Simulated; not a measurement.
C$_{2}$H$_{2}$ClFSi: nudged elastic band

C$_{2}$H$_{2}$ClFSi, computed with UKS PBE0/def2-SVP.

It belongs to a series of runs on one base structure; here: band between the two ends. Figures and captions count atoms from 1; the log counts them from 0 in places.

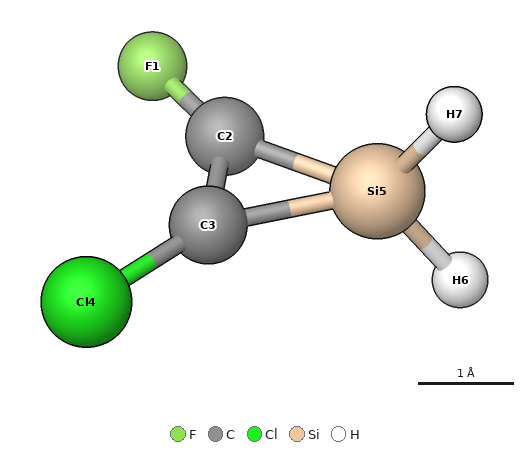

Figure 1. The structure as given in the input (ball-and-stick view, seen at a tilt; atoms are numbered from 1 in the order of the input). Bond lengths as drawn: C–C 1.33 Å, C–Cl 1.70 Å, C–F 1.31 Å, C–Si 1.82 to 1.84 Å and H–Si 1.49 Å.

The input
```yaml
crystal:
  periodic: [false, false, false]
  atoms:
    - { symbol: F, position_ang: [1.11895, -1.309659, 1.519944] }
    - { symbol: C, position_ang: [0.476159, -0.57577, 0.643552] }
    - { symbol: C, position_ang: [-0.520298, -0.744044, -0.226422] }
    - { symbol: Cl, position_ang: [-1.568248, -1.981252, -0.742845] }
    - { symbol: Si, position_ang: [0.136725, 0.974225, -0.25576] }
    - { symbol: H, position_ang: [-0.599394, 2.108364, 0.372295] }
    - { symbol: H, position_ang: [1.017407, 1.460036, -1.356464] }
magnetization:
  spin_polarized: true
basis:
  gaussian: { orbitals: def2-SVP }
hamiltonian:
  xc: pbe0
neb:
  order_check: false
  images: 7
  f_tol: 0.05
  max_iterations: 56
  final_atoms:
    - { symbol: F, position_ang: [1.38220977, -1.4089771, 0.73878079] }
    - { symbol: C, position_ang: [0.74639548, -0.3320375, 0.33952841] }
    - { symbol: C, position_ang: [-0.50236847, -0.34491535, -0.17539545] }
    - { symbol: Cl, position_ang: [-1.30851671, -1.88145489, -0.31399322] }
    - { symbol: Si, position_ang: [-1.39025098, 1.2145544, -0.74097061] }
    - { symbol: H, position_ang: [-0.19105853, 2.09638231, -0.35587241] }
    - { symbol: H, position_ang: [1.32489044, 0.58834814, 0.46222249] }
  initial_path:
    images:
      - { positions_ang: [[1.11895, -1.309659, 1.519944], [0.476159, -0.57577, 0.643552], [-0.520298, -0.744044, -0.226422], [-1.568248, -1.981252, -0.742845], [0.136725, 0.974225, -0.25576], [-0.599394, 2.108364, 0.372295], [1.017407, 1.460036, -1.356464]] }
      - { positions_ang: [[1.19159479, -1.28609316, 1.29478805], [0.45076559, -0.4979679, 0.63406532], [-0.59721804, -0.67876604, -0.16413776], [-1.48859154, -1.96793756, -0.71679935], [0.08896156, 0.99402985, -0.31814098], [-0.63840477, 2.14808111, 0.29435007], [1.0541934, 1.22055369, -1.06982534]] }
      - { positions_ang: [[1.26423958, -1.26252732, 1.06963209], [0.42537218, -0.42016581, 0.62457864], [-0.67413808, -0.61348807, -0.10185353], [-1.40893507, -1.95462312, -0.69075371], [0.04119813, 1.01383471, -0.38052195], [-0.67741553, 2.18779823, 0.21640514], [1.09097981, 0.98107139, -0.78318667]] }
      - { positions_ang: [[1.33688437, -1.23896147, 0.84447614], [0.39997877, -0.34236371, 0.61509195], [-0.75105812, -0.54821011, -0.03956929], [-1.32927861, -1.94130868, -0.66470806], [-0.00656531, 1.03363956, -0.44290293], [-0.7164263, 2.22751534, 0.13846021], [1.12776621, 0.74158908, -0.49654801]] }
      - { positions_ang: [[1.40952916, -1.21539563, 0.61932018], [0.37458536, -0.26456162, 0.60560527], [-0.82797817, -0.48293215, 0.02271494], [-1.24962215, -1.92799425, -0.63866242], [-0.05432875, 1.05344442, -0.50528391], [-0.75543706, 2.26723245, 0.06051528], [1.16455261, 0.50210678, -0.20990935]] }
      - { positions_ang: [[1.40269931, -1.263791, 0.64918533], [0.46753789, -0.28143059, 0.53908605], [-0.74657574, -0.44842795, -0.02681265], [-1.26434579, -1.91635941, -0.55749512], [-0.3883093, 1.09372191, -0.56420558], [-0.61434243, 2.22451992, -0.04358165], [1.20463707, 0.52366712, -0.04187639]] }
      - { positions_ang: [[1.39586946, -1.31218637, 0.67905049], [0.56049042, -0.29829956, 0.47256684], [-0.66517332, -0.41392375, -0.07634025], [-1.27906943, -1.90472457, -0.47632782], [-0.72228986, 1.13399941, -0.62312726], [-0.4732478, 2.18180738, -0.14767857], [1.24472153, 0.54522746, 0.12615657]] }
      - { positions_ang: [[1.38903962, -1.36058173, 0.70891564], [0.65344295, -0.31516853, 0.40604762], [-0.5837709, -0.37941955, -0.12586785], [-1.29379307, -1.89308973, -0.39516052], [-1.05627042, 1.17427691, -0.68204894], [-0.33215317, 2.13909484, -0.25177549], [1.28480599, 0.5667878, 0.29418953]] }
      - { positions_ang: [[1.38220977, -1.4089771, 0.73878079], [0.74639548, -0.3320375, 0.33952841], [-0.50236847, -0.34491535, -0.17539545], [-1.30851671, -1.88145489, -0.31399322], [-1.39025098, 1.2145544, -0.74097061], [-0.19105853, 2.09638231, -0.35587241], [1.32489044, 0.58834814, 0.46222249]] }
```

Hardware: 2 threads of Arm Neoverse V1, 24 GiB of memory available, shared host.

Launch command:
```bash
dft run input.yaml --threads 2 --pin off --max-ram 3072MiB --backend cpu --events-out ev --progress --plain --runs-dir out
```

Log
```
Engine: dft, aarch64-unknown-linux-gnu
Functional definition: PBE0
  parameter a = 0.25
  parameter kappa = 0.804
  parameter beta = 0.06672455060314922
  exchange = (1 - a)*pbe_x(kappa = kappa, mu = beta*pi^2/3) + a*exact_x
  correlation = pbe_c(beta = beta)
922 factors; integrals over basis functions are off by at most 2.4e-4 eV
mean field evaluation 1: about -25195.7784 eV, gradient 2.4e1 eV
mean field evaluation 2: about -25193.7522 eV, gradient 3.0e1 eV
mean field evaluation 4: about -25198.5730 eV, gradient 1.8e0 eV
mean field evaluation 8: about -25198.6069 eV, gradient 5.2e-2 eV
mean field evaluation 16: about -25198.6069 eV, gradient 1.5e-5 eV
mean field -25198.60688714 eV, -926.0317228734 hartree, gradient 1.5e-5 eV, S^2 0.000000; 0 other end points of the search recorded, 0 dependent functions left out
the calculation of the forces begins
reference -25198.60690844 eV, -926.0317236560 hartree; 27, 27 occupied and 61, 61 virtual orbitals, 922 factors
924 factors; integrals over basis functions are off by at most 1.3e-3 eV
mean field evaluation 32: about -25198.4587 eV, gradient 2.3e-5 eV
mean field -25198.45872409 eV, -926.0262779816 hartree, gradient 2.3e-5 eV, S^2 0.000000; 1 other end points of the search recorded, 0 dependent functions left out
[... from here on the field's lines of each further geometry are left out, up to the last ...]
NEB iter   1: max|band force component| = 1.412e1 eV/Å  barrier→ = 4.8799 eV  barrier← = 4.7318 eV  Δτ_max = 0.1848 Å  (759 SCF iters)
NEB iter   2: max|band force component| = 6.801e0 eV/Å  barrier→ = 3.4735 eV  barrier← = 3.3253 eV  Δτ_max = 0.1990 Å  (433 SCF iters)
NEB iter   3: max|band force component| = 3.287e0 eV/Å  barrier→ = 2.6561 eV  barrier← = 2.5080 eV  Δτ_max = 0.1946 Å  (310 SCF iters)
NEB iter   4: max|band force component| = 1.773e0 eV/Å  barrier→ = 2.2469 eV  barrier← = 2.0988 eV  Δτ_max = 0.2000 Å  (280 SCF iters)
NEB iter   5: max|band force component| = 1.247e0 eV/Å  barrier→ = 2.1314 eV  barrier← = 1.9832 eV  Δτ_max = 0.1558 Å  (282 SCF iters)
NEB iter   6: max|band force component| = 7.630e-1 eV/Å  barrier→ = 2.1338 eV  barrier← = 1.9856 eV  Δτ_max = 0.1692 Å  (295 SCF iters)
NEB iter   7: max|band force component| = 7.845e-1 eV/Å  barrier→ = 2.1452 eV  barrier← = 1.9970 eV  Δτ_max = 0.0844 Å  (298 SCF iters)
NEB iter   8: max|band force component| = 5.366e-1 eV/Å  barrier→ = 2.1311 eV  barrier← = 1.9830 eV  Δτ_max = 0.0845 Å  (316 SCF iters)
NEB iter   9: max|band force component| = 5.932e-1 eV/Å  barrier→ = 2.1062 eV  barrier← = 1.9581 eV  Δτ_max = 0.0425 Å  (315 SCF iters)
NEB iter  10: max|band force component| = 4.723e-1 eV/Å  barrier→ = 2.0839 eV  barrier← = 1.9358 eV  CI = image 3  Δτ_max = 0.0423 Å  (413 SCF iters)
NEB iter  11: max|band force component| = 3.021e-1 eV/Å  barrier→ = 2.1099 eV  barrier← = 1.9617 eV  CI = image 3  Δτ_max = 0.0846 Å  (367 SCF iters)
NEB iter  12: max|band force component| = 2.441e-1 eV/Å  barrier→ = 2.1308 eV  barrier← = 1.9826 eV  CI = image 3  Δτ_max = 0.0846 Å  (325 SCF iters)
NEB iter  13: max|band force component| = 2.961e-1 eV/Å  barrier→ = 2.1301 eV  barrier← = 1.9819 eV  CI = image 3  Δτ_max = 0.0846 Å  (299 SCF iters)
NEB iter  14: max|band force component| = 3.413e-1 eV/Å  barrier→ = 2.1297 eV  barrier← = 1.9816 eV  CI = image 3  Δτ_max = 0.1688 Å  (285 SCF iters)
NEB iter  15: max|band force component| = 4.514e-1 eV/Å  barrier→ = 2.1297 eV  barrier← = 1.9815 eV  CI = image 3  Δτ_max = 0.1674 Å  (246 SCF iters)
NEB iter  16: max|band force component| = 3.961e-1 eV/Å  barrier→ = 2.1296 eV  barrier← = 1.9815 eV  CI = image 3  Δτ_max = 0.1670 Å  (261 SCF iters)
NEB iter  17: max|band force component| = 3.453e-1 eV/Å  barrier→ = 2.1296 eV  barrier← = 1.9815 eV  CI = image 3  Δτ_max = 0.0830 Å  (244 SCF iters)
NEB iter  18: max|band force component| = 2.623e-1 eV/Å  barrier→ = 2.1296 eV  barrier← = 1.9814 eV  CI = image 3  Δτ_max = 0.1665 Å  (239 SCF iters)
NEB iter  19: max|band force component| = 3.628e-1 eV/Å  barrier→ = 2.1296 eV  barrier← = 1.9814 eV  CI = image 3  Δτ_max = 0.0770 Å  (242 SCF iters)
NEB iter  20: max|band force component| = 1.005e-1 eV/Å  barrier→ = 2.1296 eV  barrier← = 1.9814 eV  CI = image 3  Δτ_max = 0.0269 Å  (239 SCF iters)
NEB iter  21: max|band force component| = 6.550e-2 eV/Å  barrier→ = 2.1296 eV  barrier← = 1.9814 eV  CI = image 3  Δτ_max = 0.0170 Å  (231 SCF iters)
the calculation of the forces begins
reference -25198.15952286 eV, -926.0152825391 hartree; 27, 27 occupied and 61, 61 virtual orbitals, 925 factors
922 factors; integrals over basis functions are off by at most 6.6e-4 eV
mean field -25196.47727515 eV, -925.9534610759 hartree, gradient 1.1e-5 eV, S^2 0.000000; 2 other end points of the search recorded, 0 dependent functions left out
the calculation of the forces begins
reference -25196.47729540 eV, -925.9534618202 hartree; 27, 27 occupied and 61, 61 virtual orbitals, 922 factors
NEB iter  22: max|band force component| = 2.552e-2 eV/Å  barrier→ = 2.1296 eV  barrier← = 1.9814 eV  CI = image 3  Δτ_max = 0.0000 Å  (535 SCF iters)
```

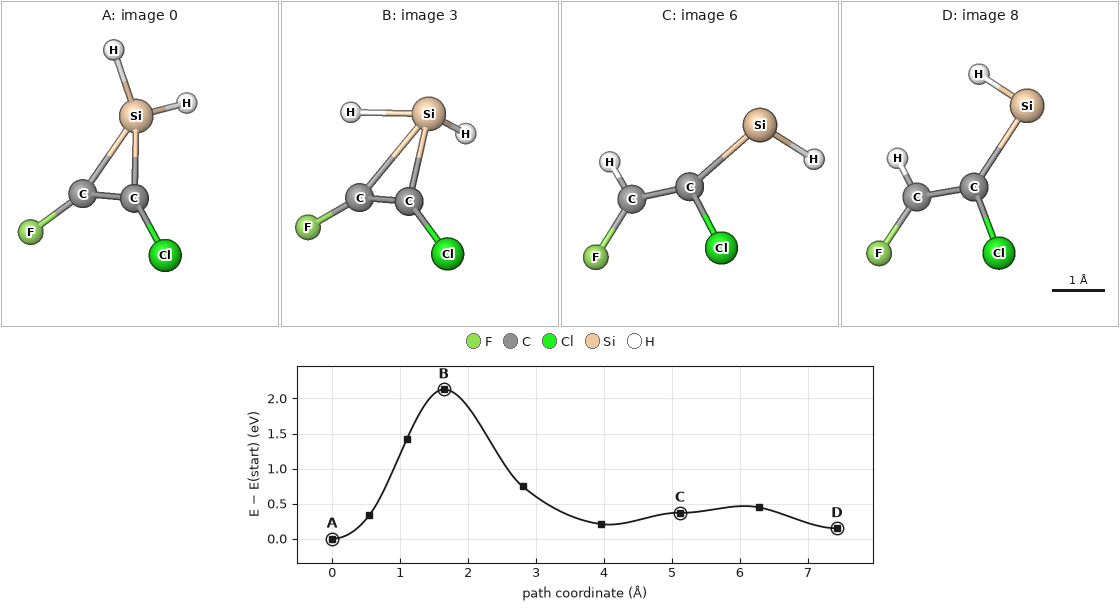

Figure 2. Images of the last band (counted from 0; ball-and-stick, seen at a tilt) above the energy along the path; the line is a cubic interpolation that uses the forces. The highest image is number 3, 2.130 eV above the start and 1.981 eV above the end (the climbing image); the end lies 0.148 eV above the start. The path is 7.43 Å long. The band converged in 22 iterations.

```
Total energy: -25196.47729540 eV, -925.9534618202 hartree
Atom 0 at     1.409759    -0.903770     1.224782 Å, force     0.000143     0.000037     0.000085 eV/Å
Atom 1 at     0.547816    -0.494125     0.348426 Å, force    -0.000221     0.000084    -0.000169 eV/Å
Atom 2 at    -0.532548    -0.712057    -0.305299 Å, force     0.000027    -0.000236     0.000133 eV/Å
Atom 3 at    -1.770555    -1.836446    -0.557945 Å, force    -0.000016     0.000083    -0.000060 eV/Å
Atom 4 at    -0.178501     1.144115    -0.751850 Å, force    -0.000035     0.000085    -0.000021 eV/Å
Atom 5 at    -0.708684     1.928729     0.438436 Å, force     0.000015    -0.000030     0.000008 eV/Å
Atom 6 at     1.294015     0.805453    -0.442249 Å, force     0.000088    -0.000024     0.000024 eV/Å
Dipole moment:     0.027798     0.009840     0.044280 e Å
this run last wrote the band of iteration 22 to [file]
```

The last band as extended XYZ (Å, eV, eV/Å)
```
7
Properties=species:S:1:pos:R:3:forces:R:3 image=0 energy=-25198.60689
F     1.1189   -1.3097    1.5199   -0.0006   0.0018   0.0003
C     0.4762   -0.5758    0.6436   -0.0051  -0.0041  -0.0081
C    -0.5203   -0.7440   -0.2264    0.0099   0.0055   0.0115
Cl   -1.5682   -1.9813   -0.7428   -0.0017   0.0000  -0.0026
Si    0.1367    0.9742   -0.2558   -0.0003  -0.0027  -0.0033
H    -0.5994    2.1084    0.3723    0.0005  -0.0002  -0.0015
H     1.0174    1.4600   -1.3565   -0.0027  -0.0003   0.0037
7
Properties=species:S:1:pos:R:3:forces:R:3 image=1 energy=-25198.27098
F     1.2805   -1.1554    1.3703   -0.2256  -0.4534   0.2468
C     0.4659   -0.5431    0.5513   -0.0276  -0.1169   0.2517
C    -0.5774   -0.7638   -0.2444   -0.0319   0.0075   0.0975
Cl   -1.7006   -1.9681   -0.6779    0.1314  -0.1021  -0.1251
Si    0.0414    0.9747   -0.3220    0.3329  -0.1137   0.4787
H    -0.7136    2.0688    0.3452    0.0401   0.1795  -0.1653
H     1.2651    1.3188   -1.0682   -0.2194   0.5991  -0.7843
7
Properties=species:S:1:pos:R:3:forces:R:3 image=2 energy=-25197.19074
F     1.3636   -0.9813    1.2738   -0.2214  -0.3520   0.2136
C     0.4735   -0.4987    0.4519   -0.3211  -0.0323   0.4298
C    -0.5697   -0.7634   -0.2820   -0.1695  -0.1976   0.0949
Cl   -1.7661   -1.9163   -0.6248   -0.0275  -0.2819  -0.2797
Si   -0.0845    1.0199   -0.5152    0.4223  -0.5079   0.9670
H    -0.7159    2.0029    0.4073    0.0197   0.3257  -0.1395
H     1.3603    1.0689   -0.7566    0.2974   1.0459  -1.2861
7
Properties=species:S:1:pos:R:3:forces:R:3 image=3 energy=-25196.47728
F     1.4098   -0.9038    1.2248    0.0001   0.0000   0.0001
C     0.5478   -0.4941    0.3484   -0.0002   0.0001  -0.0002
C    -0.5325   -0.7121   -0.3053    0.0000  -0.0002   0.0001
Cl   -1.7706   -1.8364   -0.5579    0.0000   0.0001  -0.0001
Si   -0.1785    1.1441   -0.7519    0.0000   0.0001   0.0000
H    -0.7087    1.9287    0.4384    0.0000   0.0000   0.0000
H     1.2940    0.8055   -0.4422    0.0001   0.0000   0.0000
7
Properties=species:S:1:pos:R:3:forces:R:3 image=4 energy=-25197.86076
F     1.2867   -1.1813    1.1499   -0.0796  -0.2071  -0.0679
C     0.8295   -0.4442    0.1583    0.2201   0.0406  -0.1531
C    -0.3956   -0.4264   -0.3994    0.1098   0.2179  -0.0718
Cl   -1.6325   -1.5896   -0.2134    0.1135   0.1782   0.2742
Si   -0.2903    1.4194   -0.8005   -0.1007   0.2115  -0.0320
H    -1.2865    1.8386    0.2726   -0.4533  -0.0732  -0.1190
H     1.5500    0.3153   -0.2132    0.1902  -0.3679   0.1696
7
Properties=species:S:1:pos:R:3:forces:R:3 image=5 energy=-25198.39868
F     1.3284   -1.5728    0.8481    0.0028  -0.0713  -0.0646
C     0.9841   -0.4992    0.1784    0.0437  -0.0368   0.0130
C    -0.2789   -0.1913   -0.1904    0.0168   0.0594   0.0300
Cl   -1.5456   -1.3373    0.0971    0.0247   0.0723   0.0424
Si   -0.3965    1.6197   -0.6717   -0.0583   0.0138   0.0054
H    -1.8546    1.7505   -0.2473   -0.0895  -0.0079  -0.0717
H     1.8245    0.1623   -0.0600    0.0598  -0.0295   0.0456
7
Properties=species:S:1:pos:R:3:forces:R:3 image=6 energy=-25198.23722
F     1.2657   -1.6465    0.8827    0.0060   0.0083  -0.0204
C     1.1018   -0.4721    0.2910   -0.0054  -0.0022   0.0056
C    -0.0601   -0.0369   -0.1865   -0.0212  -0.0061   0.0176
Cl   -1.5043   -1.0746   -0.1207    0.0036  -0.0266  -0.0023
Si   -1.0612    1.2143   -1.1984    0.0011  -0.0071  -0.0031
H    -1.6981    1.8239    0.0542    0.0328   0.0204  -0.0033
H     2.0175    0.1238    0.2320   -0.0169   0.0135   0.0060
7
Properties=species:S:1:pos:R:3:forces:R:3 image=7 energy=-25198.15950
F     1.3439   -1.5761    0.7987    0.0177   0.0161  -0.0211
C     0.9162   -0.4211    0.3194   -0.0335   0.0119   0.0086
C    -0.3045   -0.2447   -0.2033   -0.0401  -0.0352  -0.0013
Cl   -1.4208   -1.5944   -0.2041    0.0180  -0.0812  -0.0157
Si   -1.1712    1.1800   -1.1199   -0.0264  -0.0039   0.0260
H    -0.9742    2.2188   -0.0052    0.1245   0.0481  -0.0140
H     1.6719    0.3695    0.3687   -0.0602   0.0442   0.0174
7
Properties=species:S:1:pos:R:3:forces:R:3 image=8 energy=-25198.45872
F     1.3822   -1.4090    0.7388    0.0007   0.0023   0.0004
C     0.7464   -0.3320    0.3395   -0.0004  -0.0038  -0.0004
C    -0.5024   -0.3449   -0.1754   -0.0004   0.0032  -0.0002
Cl   -1.3085   -1.8815   -0.3140   -0.0020  -0.0019  -0.0009
Si   -1.3903    1.2146   -0.7410    0.0005  -0.0009   0.0006
H    -0.1911    2.0964   -0.3559    0.0002  -0.0007   0.0000
H     1.3249    0.5883    0.4622    0.0014   0.0017   0.0004
```

Results in brief

```tsv
quantity	value
outcome	converged
highest image above the start	2.130 eV
highest image above the end	1.981 eV
wall time	9.4 min (CPU time 19 min)
peak memory	0.31 GiB
```

Notes

Whether the highest image is a saddle point, and of what order, was not checked.
